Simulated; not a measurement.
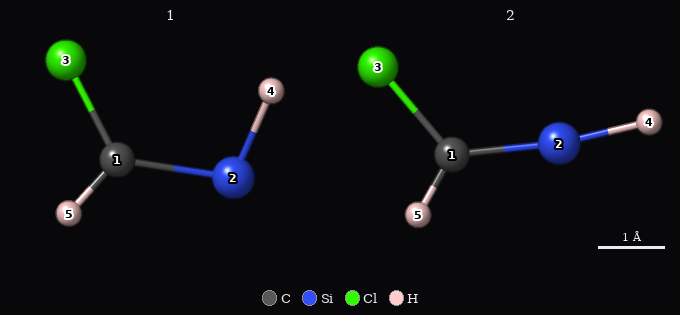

Two geometries of CH2ClSi (multiplicity 2), drawn at one scale. One is the start of a relaxation, the other its converged end. A ball-and-stick model, seen face on.

Method: UKS PBE-D4/def2-SVP. Set-up: force threshold 0.03 eV/Å; at most 250 steps.

> Which geometry has the lower energy?

Structure 1 is the relaxed one. H4 moves most after the best rigid fit: 0.76 Å. By element the largest moves are H 0.76 Å, Si 0.63 Å, Cl 0.44 Å, C 0.13 Å. Some distances before and after: C1–Si2 1.658 → 1.816 Å, Si2–H4 1.420 → 1.533 Å, C1–H5 1.060 → 1.107 Å, C1–Cl3 1.770 → 1.732 Å. Among the angles between lasting bonds that change: C1–Si2–H4 172.5° → 101.7°. The energy falls by 27.4 kcal/mol in 15 accepted moves (20 points after the start). The largest force component goes from 1.9 to 0.0066 eV/Å. The line search rejected the trial steps at points 10, 14, 16, 18, 19 of the run, counted from 0. The forces were under the threshold at step 7 (counted from 0), but the run went on from there. Cost: 29 s on 2 threads of Arm Neoverse V1 (shared host).
